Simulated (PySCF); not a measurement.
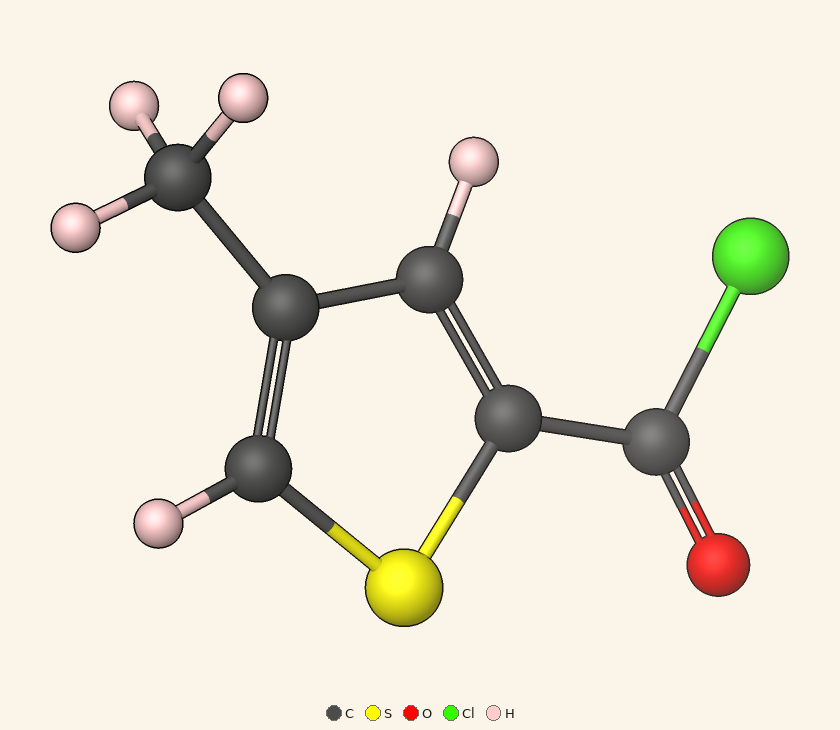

Computed geometry: GFN2-xTB optimisation. No frequency run is at hand to confirm it as a minimum.

Give the structural formula.

SMILES: Cc1csc(C(=O)Cl)c1

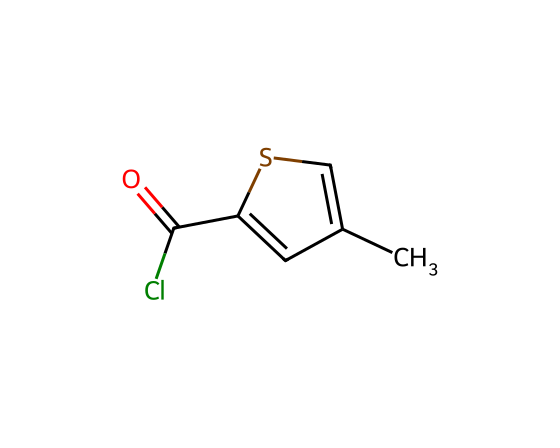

The TDDFT CAM-B3LYP/def2-SVPD run behind this (14 atoms in its input) took 2.9 min of wall time on one thread (processor not recorded).
